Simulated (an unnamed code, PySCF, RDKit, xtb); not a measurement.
# Solving CH2BeCl, step by step, part 2 of 3

Given the formula CH2BeCl (odd number of electrons) and nothing else, which arrangement of the atoms is the most stable in the gas at 298.15 K, and what are its properties?

xtb, the unnamed code and PySCF; isolated molecules.

## 6. Refinement at PBE0-D3(BJ)/pcseg-1

3 candidates are relaxed at PBE0-D3(BJ)/pcseg-1 (chosen among the lowest in one piece). The first, c390a:

Input file input.py:

```python
from pyscf import gto, dft
from pyscf.geomopt.geometric_solver import kernel as optimise

mol = gto.M(
    atom='''
C        0.725329       0.877092      -0.436081
Be       0.649802       0.891035       1.221052
Cl       0.567051       0.907081       2.995777
H        0.652312       0.004362      -1.070367
H        0.855233       1.738235      -1.076640
''',
    basis='pcseg-1',
    spin=1,
    verbose=3,
    max_memory=1860,
)

mf = dft.UKS(mol)
mf.xc = 'pbe0'
mf = mf.density_fit(auxbasis='def2-universal-jkfit')
mf.conv_tol = 1e-10
mf.max_cycle = 100
mf.disp = 'd3bj'
mf.grids.level = 4
converged, mol_eq = optimise(mf, maxsteps=100, convergence_set='GAU_TIGHT')
print('converged:', converged)
print(mol_eq.tostring())

mf.reset(mol_eq)
mol = mol_eq
mf.kernel()
if not mf.converged:
    mf = mf.newton().run(mf.mo_coeff, mf.mo_occ)
etot = mf.e_tot
print('E = %.10f Eh' % etot)
```

Started as:

```console
$ OMP_NUM_THREADS=1 python input.py
```

What it wrote:

```text
#|     Arguments passed to driver run_optimizer():      |#
convergence_set           GAU_TIGHT
maxiter                   100
----------------------------------------------------------
Custom engine selected.
Bonds will be generated from interatomic distances less than 1.20 times sum of covalent radii
15 internal coordinates being used (instead of 15 Cartesians)
Internal coordinate system (atoms numbered from 1):
Distance 1-2
Distance 1-4
Distance 1-5
Distance 2-3
Angle 2-1-5
Angle 4-1-5
LinearAngleX 1-2-3
LinearAngleY 1-2-3
Out-of-Plane 1-2-4-5
Translation-X 1-5
Translation-Y 1-5
Translation-Z 1-5
Rotation-A 1-5
Rotation-B 1-5
Rotation-C 1-5
> ===== Optimization Info: ====
> Job type: Energy minimization
> Maximum number of optimization cycles: 100
> Initial / maximum trust radius (Angstrom): 0.100 / 0.300
> Convergence Criteria:
> Will converge when all 5 criteria are reached:
>  |Delta-E| < 1.00e-06
>  RMS-Grad  < 1.00e-05
>  Max-Grad  < 1.50e-05
>  RMS-Disp  < 4.00e-05
>  Max-Disp  < 6.00e-05
> === End Optimization Info ===

Geometry optimization cycle 1
Cartesian coordinates (Angstrom)
 Atom        New coordinates             dX        dY        dZ
   C   0.725329   0.877092  -0.436081    0.000000  0.000000  0.000000
  Be   0.649802   0.891035   1.221052    0.000000  0.000000  0.000000
  Cl   0.567051   0.907081   2.995777    0.000000  0.000000  0.000000
   H   0.652312   0.004362  -1.070367    0.000000  0.000000  0.000000
   H   0.855233   1.738235  -1.076640    0.000000  0.000000  0.000000

WARN: Mole.unit (angstrom) is changed to Bohr

WARN: HOMO -0.228336643643049 >= LUMO -0.228336643643049

converged SCF energy = -514.005940661175  <S^2> = 0.752758  2S+1 = 2.0027561
--------------- DFUKS_Scanner gradients ---------------
         x                y                z
0 C     0.0004931681     0.0000897054    -0.0101775406
1 Be    -0.0008994037     0.0001333085     0.0198296274
2 Cl     0.0006818788    -0.0001219273    -0.0149849985
3 H     0.0011935939     0.0113216077     0.0025880730
4 H    -0.0014714938    -0.0114211766     0.0027453035
----------------------------------------------
cycle 1: E = -514.005940661  dE = -514.006  norm(grad) = 0.0316125
Step    0 : Gradient = 1.414e-02/1.985e-02 (rms/max) Energy = -514.0059406612
Hessian Eigenvalues: 4.50000e-02 5.00000e-02 5.00000e-02 ... 2.80394e-01 3.58323e-01 3.58628e-01

Geometry optimization cycle 2
Cartesian coordinates (Angstrom)
 Atom        New coordinates             dX        dY        dZ
   C   0.726742   0.889418  -0.443457    0.001413  0.012326 -0.007376
  Be   0.650629   0.892111   1.200945    0.000827  0.001076 -0.020107
  Cl   0.565651   0.895890   3.003976   -0.001400 -0.011191  0.008199
   H   0.647393  -0.027644  -1.040574   -0.004919 -0.032006  0.029793
   H   0.859432   1.767949  -1.087174    0.004199  0.029714 -0.010534
converged SCF energy = -514.006998232738  <S^2> = 0.7528058  2S+1 = 2.0028038
--------------- DFUKS_Scanner gradients ---------------
         x                y                z
0 C     0.0000309598     0.0011097997     0.0016937442
1 Be    -0.0002569566    -0.0012378597     0.0029509591
2 Cl     0.0001772719     0.0001567802    -0.0036561333
3 H    -0.0001194951    -0.0009020386     0.0003533015
4 H     0.0001666217     0.0008734613    -0.0013431292
----------------------------------------------
cycle 2: E = -514.006998233  dE = -0.00105757  norm(grad) = 0.00560166
Step    1 : Displace = 2.741e-02/4.402e-02 (rms/max) Trust = 1.000e-01 (=) Grad = 2.505e-03/3.664e-03 (rms/max) E (change) = -514.0069982327 (-1.058e-03) Quality = 0.997
Hessian Eigenvalues: 4.50002e-02 5.00000e-02 5.00000e-02 ... 2.50977e-01 3.57927e-01 3.90191e-01

Geometry optimization cycle 3
Cartesian coordinates (Angstrom)
 Atom        New coordinates             dX        dY        dZ
   C   0.725831   0.880812  -0.444451   -0.000911 -0.008606 -0.000994
  Be   0.650639   0.892927   1.201050    0.000011  0.000816  0.000105
  Cl   0.566190   0.902972   3.012769    0.000540  0.007082  0.008793
   H   0.648563  -0.025031  -1.058903    0.001169  0.002613 -0.018328
   H   0.858715   1.766032  -1.076683   -0.000716 -0.001917  0.010491
converged SCF energy = -514.007070206714  <S^2> = 0.75280197  2S+1 = 2.0028
--------------- DFUKS_Scanner gradients ---------------
         x                y                z
0 C     0.0000397407     0.0010153870     0.0014605813
1 Be    -0.0000230972    -0.0002632588     0.0002738863
2 Cl     0.0000094634     0.0000164547    -0.0004025003
3 H    -0.0000394545    -0.0006225335    -0.0007154065
4 H     0.0000117075    -0.0001452297    -0.0006181225
----------------------------------------------
cycle 3: E = -514.007070207  dE = -7.1974e-05  norm(grad) = 0.00218571
Step    2 : Displace = 1.151e-02/1.851e-02 (rms/max) Trust = 1.414e-01 (+) Grad = 9.775e-04/1.779e-03 (rms/max) E (change) = -514.0070702067 (-7.197e-05) Quality = 1.127
Hessian Eigenvalues: 4.50003e-02 4.99997e-02 5.00000e-02 ... 2.50964e-01 3.64480e-01 3.76280e-01

Geometry optimization cycle 4
Cartesian coordinates (Angstrom)
 Atom        New coordinates             dX        dY        dZ
   C   0.725636   0.878687  -0.445766   -0.000195 -0.002125 -0.001316
  Be   0.650593   0.892875   1.200083   -0.000046 -0.000052 -0.000967
  Cl   0.566472   0.904405   3.013524    0.000281  0.001433  0.000755
   H   0.648669  -0.025126  -1.060720    0.000106 -0.000095 -0.001817
   H   0.858676   1.766819  -1.073239   -0.000039  0.000787  0.003444
converged SCF energy = -514.007076589223  <S^2> = 0.752798  2S+1 = 2.002796
--------------- DFUKS_Scanner gradients ---------------
         x                y                z
0 C     0.0000046659     0.0002711647     0.0003916929
1 Be     0.0000191723    -0.0000758934    -0.0002642674
2 Cl    -0.0000203192    -0.0000091816     0.0002169121
3 H     0.0000059604    -0.0000088683    -0.0001459906
4 H    -0.0000111363    -0.0001762419    -0.0001999385
----------------------------------------------
cycle 4: E = -514.007076589  dE = -6.38251e-06  norm(grad) = 0.00066564
Step    3 : Displace = 2.268e-03/3.499e-03 (rms/max) Trust = 2.000e-01 (+) Grad = 2.977e-04/4.764e-04 (rms/max) E (change) = -514.0070765892 (-6.383e-06) Quality = 1.228
Hessian Eigenvalues: 4.50003e-02 4.99924e-02 5.00000e-02 ... 2.60395e-01 3.66419e-01 3.90516e-01

Geometry optimization cycle 5
Cartesian coordinates (Angstrom)
 Atom        New coordinates             dX        dY        dZ
   C   0.725527   0.877545  -0.446227   -0.000109 -0.001142 -0.000460
  Be   0.650514   0.892639   1.199839   -0.000079 -0.000236 -0.000244
  Cl   0.566755   0.905347   3.013141    0.000283  0.000941 -0.000382
   H   0.648697  -0.025503  -1.061764    0.000028 -0.000377 -0.001044
   H   0.858680   1.767560  -1.070987    0.000003  0.000741  0.002252
converged SCF energy = -514.007077691114  <S^2> = 0.75279793  2S+1 = 2.002796
--------------- DFUKS_Scanner gradients ---------------
         x                y                z
0 C    -0.0000044969     0.0000186022     0.0000161774
1 Be     0.0000207795     0.0000206072    -0.0001613322
2 Cl    -0.0000168440    -0.0000208936     0.0001611678
3 H     0.0000067586     0.0000611725     0.0000093978
4 H    -0.0000078853    -0.0000784045    -0.0000270197
----------------------------------------------
cycle 5: E = -514.007077691  dE = -1.10189e-06  norm(grad) = 0.000254997
Step    4 : Displace = 1.386e-03/2.334e-03 (rms/max) Trust = 2.828e-01 (+) Grad = 1.140e-04/1.640e-04 (rms/max) E (change) = -514.0070776911 (-1.102e-06) Quality = 1.251
Hessian Eigenvalues: 4.50004e-02 4.99081e-02 5.00000e-02 ... 2.53871e-01 3.69183e-01 3.94678e-01

Geometry optimization cycle 6
Cartesian coordinates (Angstrom)
 Atom        New coordinates             dX        dY        dZ
   C   0.725475   0.877092  -0.446266   -0.000052 -0.000453 -0.000040
  Be   0.650440   0.892297   1.199845   -0.000075 -0.000342  0.000006
  Cl   0.566979   0.905855   3.012792    0.000224  0.000508 -0.000350
   H   0.648721  -0.025658  -1.062274    0.000024 -0.000156 -0.000510
   H   0.858692   1.767918  -1.069967    0.000012  0.000358  0.001020
converged SCF energy = -514.007077869141  <S^2> = 0.75279842  2S+1 = 2.0027965
--------------- DFUKS_Scanner gradients ---------------
         x                y                z
0 C    -0.0000065231    -0.0000310415    -0.0000312222
1 Be     0.0000137613     0.0000455032    -0.0000240187
2 Cl    -0.0000089651    -0.0000210616     0.0000284563
3 H     0.0000014848     0.0000179021     0.0000162738
4 H    -0.0000014740    -0.0000101550     0.0000088966
----------------------------------------------
cycle 6: E = -514.007077869  dE = -1.78028e-07  norm(grad) = 8.32074e-05
Step    5 : Displace = 6.628e-04/1.045e-03 (rms/max) Trust = 3.000e-01 (+) Grad = 3.721e-05/5.326e-05 (rms/max) E (change) = -514.0070778691 (-1.780e-07) Quality = 1.185
Hessian Eigenvalues: 4.50006e-02 4.94313e-02 5.00000e-02 ... 2.75617e-01 3.68574e-01 3.83104e-01

Geometry optimization cycle 7
Cartesian coordinates (Angstrom)
 Atom        New coordinates             dX        dY        dZ
   C   0.725464   0.876968  -0.446221   -0.000011 -0.000124  0.000045
  Be   0.650395   0.891985   1.199886   -0.000045 -0.000312  0.000041
  Cl   0.567135   0.906087   3.012719    0.000156  0.000233 -0.000073
   H   0.648743  -0.025641  -1.062493    0.000022  0.000017 -0.000219
   H   0.858697   1.768020  -1.069641    0.000006  0.000102  0.000325
converged SCF energy = -514.007077901471  <S^2> = 0.75279859  2S+1 = 2.0027966
--------------- DFUKS_Scanner gradients ---------------
         x                y                z
0 C    -0.0000053535    -0.0000252731    -0.0000136413
1 Be     0.0000087670     0.0000389371     0.0000158906
2 Cl    -0.0000053239    -0.0000165585    -0.0000147310
3 H    -0.0000003934    -0.0000023347     0.0000050445
4 H     0.0000005696     0.0000064127     0.0000058239
----------------------------------------------
cycle 7: E = -514.007077901  dE = -3.23299e-08  norm(grad) = 5.76619e-05
Step    6 : Displace = 2.648e-04/3.138e-04 (rms/max) Trust = 3.000e-01 (=) Grad = 2.579e-05/4.296e-05 (rms/max) E (change) = -514.0070779015 (-3.233e-08) Quality = 1.486
Hessian Eigenvalues: 4.31004e-02 4.50028e-02 5.00000e-02 ... 2.83206e-01 3.69298e-01 4.29378e-01

Geometry optimization cycle 8
Cartesian coordinates (Angstrom)
 Atom        New coordinates             dX        dY        dZ
   C   0.725454   0.876814  -0.446147   -0.000010 -0.000154  0.000074
  Be   0.650337   0.891415   1.199954   -0.000058 -0.000570  0.000067
  Cl   0.567425   0.906425   3.012733    0.000290  0.000338  0.000014
   H   0.648783  -0.025551  -1.062825    0.000040  0.000090 -0.000332
   H   0.858705   1.768135  -1.069213    0.000007  0.000115  0.000429
converged SCF energy = -514.007077931897  <S^2> = 0.7527987  2S+1 = 2.0027967
--------------- DFUKS_Scanner gradients ---------------
         x                y                z
0 C    -0.0000025965    -0.0000100056     0.0000071027
1 Be     0.0000017538     0.0000195577     0.0000351527
2 Cl    -0.0000013727    -0.0000071154    -0.0000370652
3 H    -0.0000013885    -0.0000155597    -0.0000060484
4 H     0.0000018396     0.0000143652    -0.0000007522
----------------------------------------------
cycle 8: E = -514.007077932  dE = -3.04252e-08  norm(grad) = 6.07936e-05
Step    7 : Displace = 4.006e-04/5.293e-04 (rms/max) Trust = 3.000e-01 (=) Grad = 2.719e-05/4.027e-05 (rms/max) E (change) = -514.0070779319 (-3.043e-08) Quality = 1.303
Hessian Eigenvalues: 3.39982e-02 4.50015e-02 5.00000e-02 ... 2.73174e-01 3.69496e-01 4.41371e-01

Geometry optimization cycle 9
Cartesian coordinates (Angstrom)
 Atom        New coordinates             dX        dY        dZ
   C   0.725458   0.876735  -0.446102    0.000003 -0.000079  0.000045
  Be   0.650332   0.891028   1.199998   -0.000005 -0.000386  0.000044
  Cl   0.567654   0.906585   3.012825    0.000228  0.000160  0.000092
   H   0.648806  -0.025464  -1.063011    0.000023  0.000086 -0.000187
   H   0.858703   1.768182  -1.068978   -0.000001  0.000047  0.000235
converged SCF energy = -514.00707794265  <S^2> = 0.75279865  2S+1 = 2.0027967
--------------- DFUKS_Scanner gradients ---------------
         x                y                z
0 C    -0.0000002887    -0.0000006266     0.0000084683
1 Be    -0.0000016079     0.0000042839     0.0000203194
2 Cl    -0.0000002333    -0.0000004445    -0.0000221097
3 H    -0.0000008353    -0.0000103152    -0.0000057189
4 H     0.0000011813     0.0000083794    -0.0000025664
----------------------------------------------
cycle 9: E = -514.007077943  dE = -1.07538e-08  norm(grad) = 3.48296e-05
Step    8 : Displace = 2.372e-04/3.390e-04 (rms/max) Trust = 3.000e-01 (=) Grad = 1.558e-05/2.212e-05 (rms/max) E (change) = -514.0070779427 (-1.075e-08) Quality = 1.196
Hessian Eigenvalues: 3.01278e-02 4.50028e-02 4.99996e-02 ... 2.49919e-01 3.69265e-01 3.96265e-01

Geometry optimization cycle 10
Cartesian coordinates (Angstrom)
 Atom        New coordinates             dX        dY        dZ
   C   0.725466   0.876720  -0.446080    0.000009 -0.000015  0.000022
  Be   0.650373   0.890904   1.200022    0.000040 -0.000125  0.000024
  Cl   0.567778   0.906565   3.012902    0.000124 -0.000020  0.000076
   H   0.648809  -0.025428  -1.063042    0.000003  0.000037 -0.000030
   H   0.858698   1.768185  -1.068915   -0.000006  0.000003  0.000063
converged SCF energy = -514.007077944463  <S^2> = 0.75279856  2S+1 = 2.0027966
--------------- DFUKS_Scanner gradients ---------------
         x                y                z
0 C     0.0000003235     0.0000011391     0.0000021322
1 Be    -0.0000016592    -0.0000006912     0.0000023757
2 Cl    -0.0000006855     0.0000014777    -0.0000039116
3 H    -0.0000000208    -0.0000016315    -0.0000012519
4 H     0.0000002511     0.0000009890    -0.0000009495
----------------------------------------------
cycle 10: E = -514.007077944  dE = -1.8124e-09  norm(grad) = 6.24091e-06
Step    9 : Displace = 5.674e-05/8.476e-05 (rms/max) Trust = 3.000e-01 (=) Grad = 2.791e-06/4.237e-06 (rms/max) E (change) = -514.0070779445 (-1.812e-09) Quality = 0.970
Hessian Eigenvalues: 2.52856e-02 4.50030e-02 4.99919e-02 ... 2.50468e-01 3.68848e-01 3.88613e-01

Geometry optimization cycle 11
Cartesian coordinates (Angstrom)
 Atom        New coordinates             dX        dY        dZ
   C   0.725476   0.876717  -0.446060    0.000010 -0.000002  0.000020
  Be   0.650424   0.890869   1.200046    0.000051 -0.000034  0.000024
  Cl   0.567864   0.906495   3.012944    0.000087 -0.000070  0.000042
   H   0.648804  -0.025419  -1.063029   -0.000005  0.000009  0.000013
   H   0.858692   1.768185  -1.068891   -0.000006 -0.000000  0.000025
converged SCF energy = -514.007077944646  <S^2> = 0.75279855  2S+1 = 2.0027966
--------------- DFUKS_Scanner gradients ---------------
         x                y                z
0 C     0.0000003069     0.0000008941    -0.0000006141
1 Be    -0.0000013026    -0.0000011355    -0.0000015516
2 Cl    -0.0000010116     0.0000015736     0.0000013838
3 H     0.0000001545     0.0000004249    -0.0000000970
4 H     0.0000000587    -0.0000004769    -0.0000007244
----------------------------------------------
cycle 11: E = -514.007077945  dE = -1.83263e-10  norm(grad) = 3.61221e-06
Step   10 : Displace = 9.561e-06/1.508e-05 (rms/max) Trust = 3.000e-01 (=) Grad = 1.615e-06/2.327e-06 (rms/max) E (change) = -514.0070779446 (-1.833e-10) Quality = 0.561
Hessian Eigenvalues: 2.52856e-02 4.50030e-02 4.99919e-02 ... 2.50468e-01 3.68848e-01 3.88613e-01
Converged! =D

converged: True
C           0.72547602        0.87671728       -0.44606022
Be          0.65042391        0.89086937        1.20004558
Cl          0.56786444        0.90649457        3.01294368
H           0.64880439       -0.02541913       -1.06302854
H           0.85869159        1.76818502       -1.06889061

WARN: HOMO -0.22813074282216 >= LUMO -0.228130742822162

converged SCF energy = -514.00707794467  <S^2> = 0.75279855  2S+1 = 2.0027966
E = -514.0070779447 Eh
```

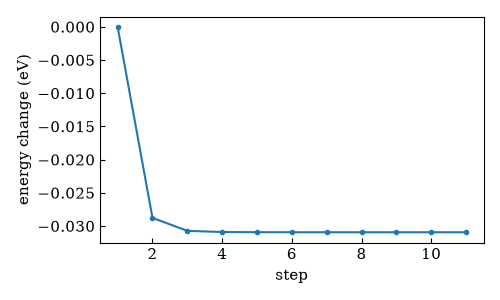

Energy along the run, all evaluated steps.

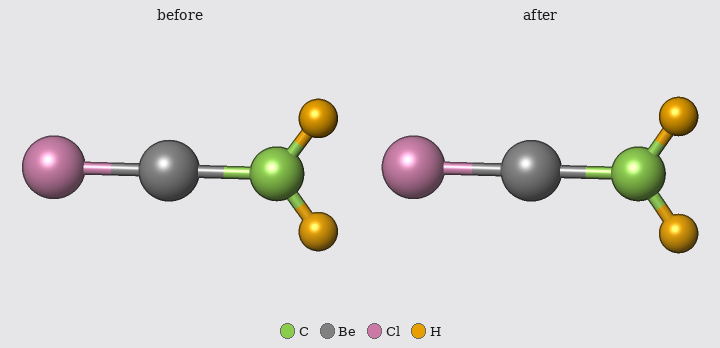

Before and after, at one scale.

After the run. Bond lengths: C1–Be2 1.648 Å, Be2–Cl3 1.815 Å, C1–H4 1.096 Å, C1–H5 1.096 Å. Angles: C1–Be2–Cl3 180.0°, Be2–C1–H4 124.5°, Be2–C1–H5 124.5°, H4–C1–H5 111.0°.

## 7. After refinement

```
 label     spin  r2SCAN-D4/def2-SVP (kcal/mol)  PBE0-D3(BJ)/pcseg-1, relaxed (kcal/mol)                       note
 c390a  doublet                            0.0                                      0.0
 c745b  doublet                           58.9                                     51.9  rearranged to [Be][CH2]Cl
c670ar  doublet                           54.7                                     54.0
```

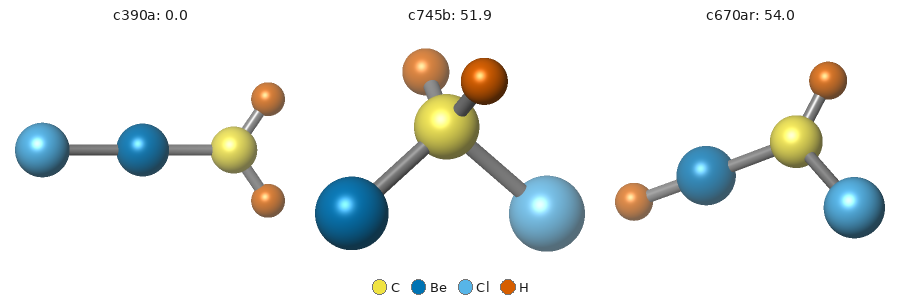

The relaxed structures, with energies at PBE0-D3(BJ)/pcseg-1 in kcal/mol.

## 8. Harmonic analysis of the finalists

The lowest few in one piece go on as finalists. Harmonic vibrations at PBE0-D3(BJ)/pcseg-1 test each finalist and give the zero-point energy and the thermal terms. The first, c390a:

Input file input.yaml:

```yaml
crystal:
  periodic: [false, false, false]
  atoms:
    - {symbol: C, position_ang: [0.725476, 0.876717, -0.446060]}
    - {symbol: Be, position_ang: [0.650424, 0.890869, 1.200046]}
    - {symbol: Cl, position_ang: [0.567864, 0.906495, 3.012944]}
    - {symbol: H, position_ang: [0.648804, -0.025419, -1.063029]}
    - {symbol: H, position_ang: [0.858692, 1.768185, -1.068891]}
basis:
  gaussian:
    orbitals: pcseg-1.json
magnetization:
  spin_polarized: true
  initial_magnetization: 1
hamiltonian:
  xc: pbe0
  dispersion: d3bj
scf:
  lower_state_search: "off"
phonons: {}
```

The basis set pcseg-1 is read from a file made from the Basis Set Exchange's data (not shown).

Started as:

```console
$ dft run input.yaml --threads 1 --pin off --max-ram 2610MiB --events-out events.jsonl --progress --plain --runs-dir runs
```

What it wrote, shortened:

```text
Warning: RAYON_NUM_THREADS=1 ignored (pool sized by the plan → 1); use --threads N
Functional definition: PBE0
  name "PBE0"
[...]
593 factors; integrals over basis functions are off by at most 3.3e-4 eV
[...]
mean field -13986.77896815 eV, -514.0046465002 hartree, gradient 6.1e-6 eV, S^2 0.752799; 0 other end points of the search recorded, 0 dependent functions left out
[...]
Atom 3 at     0.648804    -0.025419    -1.063029 Å, force     0.000004     0.000153     0.000093 eV/Å
Atom 4 at     0.858692     1.768185    -1.068891 Å, force    -0.000035    -0.000162     0.000137 eV/Å
Dipole moment:     0.017231    -0.003272    -0.378607 e Å
Vibrations: 209.66 240.90 502.32 650.45 663.32 1188.18 1390.05 3133.79 3216.09 cm⁻¹, zero-point energy 0.693987 eV
Checks for a lower state left out: stability, starts, cluster_reference, orbital_swaps, neighbouring_geometries, increment
```

It took 26 s on 1 thread of Arm Neoverse V2, shared host.

## 9. Thermal terms of the finalists

At 298.15 K and 1 atm, ideal gas, rigid rotor and harmonic oscillator:

```
 label         SMILES     spin  point group  lowest mode (cm⁻¹)  zero-point (kcal/mol)  G − E (kcal/mol)
 c390a  [CH2][Be][Cl]  doublet          C2v                 210                   16.0              -0.1
 c745b    [Be][CH2]Cl  doublet           Cs                 136                   17.4               0.6
c670ar    [BeH][CH]Cl  doublet           Cs                 197                   14.5              -2.2
```

## 10. Last filter: a higher level

Each finalist gets a single point at CCSD(T)/def2-TZVPP.

c390a, CCSD(T)/def2-TZVPP:

Input file input.yaml:

```yaml
crystal:
  periodic: [false, false, false]
  atoms:
    - symbol: C
      position_ang: [0.725476, 0.876717, -0.446060]
    - symbol: Be
      position_ang: [0.650424, 0.890869, 1.200046]
    - symbol: Cl
      position_ang: [0.567864, 0.906495, 3.012944]
    - symbol: H
      position_ang: [0.648804, -0.025419, -1.063029]
    - symbol: H
      position_ang: [0.858692, 1.768185, -1.068891]
basis:
  gaussian:
    orbitals: def2-TZVPP
magnetization:
  spin_polarized: true
  initial_magnetization: 1
correlation:
  method: ccsd_t
  frozen_orbitals: {Cl: 5, C: 1, H: 0, Be: 0}
scf:
  omitted_lower_state_checks: [cluster_reference]
```

Started as:

```console
$ dft run input.yaml --threads 1 --pin off --max-ram 2610MiB --events-out events.jsonl --progress --plain --runs-dir runs
```

What it wrote, shortened:

```text
Warning: RAYON_NUM_THREADS=1 ignored (pool sized by the plan → 1); use --threads N
Functional definition: HF
  name "HF"
[...]
741 factors; integrals over basis functions are off by at most 1.1e-3 eV
[...]
mean field -13965.96075614 eV, -513.2395913200 hartree, gradient 2.9e-6 eV, S^2 0.759004; 0 other end points of the search recorded, 0 dependent functions left out
6 core orbitals not correlated: weight in the atoms' cores, before any rotation towards them, 1.000 or more for the frozen orbitals, at most 0.000 for the correlated occupied ones
reference -13965.96075614 eV, -513.2395913200 hartree; 9, 8 occupied and 105, 106 virtual orbitals, 741 factors
second order -10.76424397 eV of doubles, -0.00000000 eV of singles
cycle   1  -11.55475228 eV  change   -7.9e-1 eV  update   5.7e-2
[...]
cycle   9  -11.83285902 eV  change   -1.2e-6 eV  update   1.8e-5
perturbative correction -0.40762471 eV, -0.0149799320 hartree
Total energy: -13978.20123988 eV, -513.6894208004 hartree
Checks for a lower state left out: cluster_reference
```

It took 28 s on 1 thread of Arm Neoverse V2, shared host; peak memory 1.1 GiB.

(Part 2 of 3 ends here.)
